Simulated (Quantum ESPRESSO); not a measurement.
# Electron bands of 1T-SnI₂, 1 layer

1T-SnI₂, 1 layer, with a = 4.507 Å in the plane. The bands below were calculated in Quantum ESPRESSO with the PBE functional. Dots are the computed points. Zero is the top of the valence band.

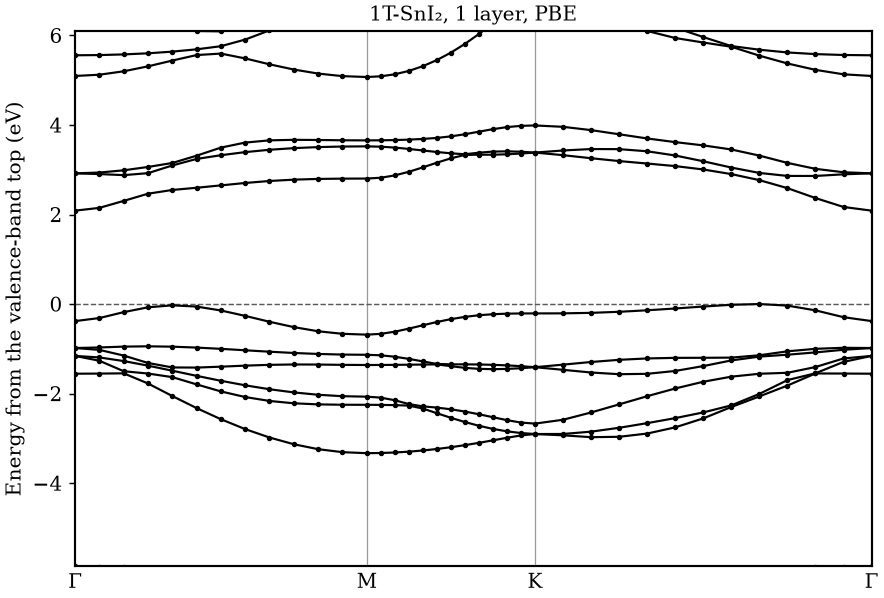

## Exercises

1. Where on the path does the valence band peak?
2. Where does the lowest empty state lie?
3. Is the gap on this path direct, and how large is it?

## Answers

1. Between Γ and K (about 33 % of the way from Γ).
2. At Γ.
3. Indirect, 2.09 eV; the smallest vertical gap is 2.46 eV.

Gaps from PBE tend to fall short of measured ones, often by a third or more. Spin–orbit coupling is left out.

Measured cost of this study's runs, whether or not they are used above (Quantum ESPRESSO's pw.x, PBE, SnI2, 3 atoms, cutoff 40 Ry), all on 4 MPI ranks of Arm Neoverse V1, shared host:

| run | k-mesh | wall time |
| --- | --- | --- |
| SCF | 6×6×1 | 15 s |
| bands at fixed density | – | 31 s |

Each time is that of one step. Some steps read the files of earlier runs, which need not all be listed here.

[This study's Quantum ESPRESSO runs used version 7.5.]
